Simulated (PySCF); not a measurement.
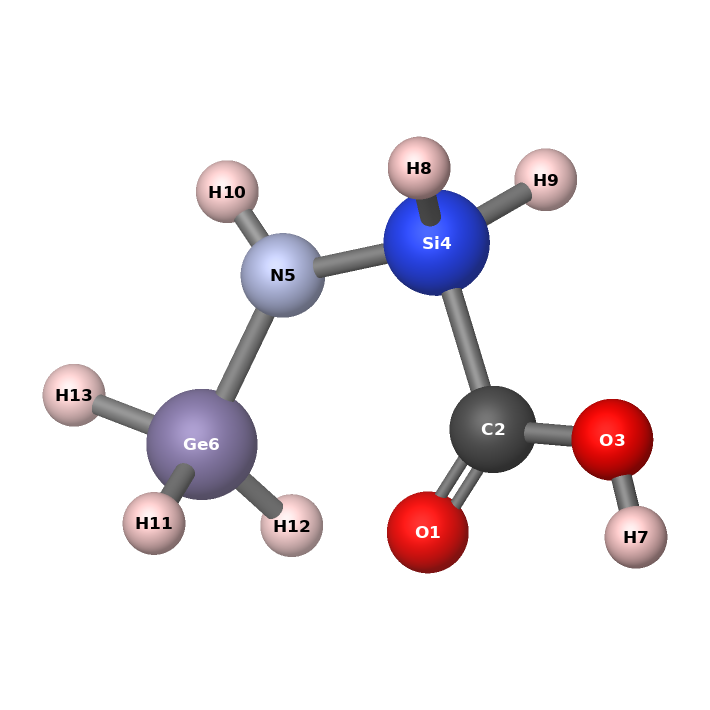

The computed structure is the end point of a GFN2-xTB optimisation. No frequency run is at hand to confirm it as a minimum. Electric field gradients from the ground-state density, B3LYP/pcJ-1 (pcSseg-1 on Ge) (PySCF 2.14.0), non-relativistic apart from any core potentials.

Give the largest field-gradient component, the quadrupole coupling constant and the asymmetry for 17O at O1 (Q = −25.6 mb), 17O at O3 (Q = −25.6 mb), 14N at N5 (Q = 20.44 mb), 73Ge at Ge6 (Q = −196 mb).

```json
{"atom": "O1", "V_zz (a.u.)": "−1.445", "e²qQ/h (MHz)": "8.69", "η": "0.21"}
{"atom": "O3", "V_zz (a.u.)": "1.606", "e²qQ/h (MHz)": "−9.66", "η": "0.34"}
{"atom": "N5", "V_zz (a.u.)": "−0.886", "e²qQ/h (MHz)": "−4.26", "η": "0.28"}
{"atom": "Ge6", "V_zz (a.u.)": "1.375", "e²qQ/h (MHz)": "−63.3", "η": "0.40"}
```

The geometry is semi-empirical. Around Ge, Si such bond lengths and angles can be off by a tenth of an ångström or more and by several degrees, and values that hang on the shape move with them.

Run time: the PySCF run behind this (13 atoms in its input) took 1.7 min of wall time on one thread of Arm Neoverse N1, with a peak memory of 1 GiB. The host was shared, so the time is rough.
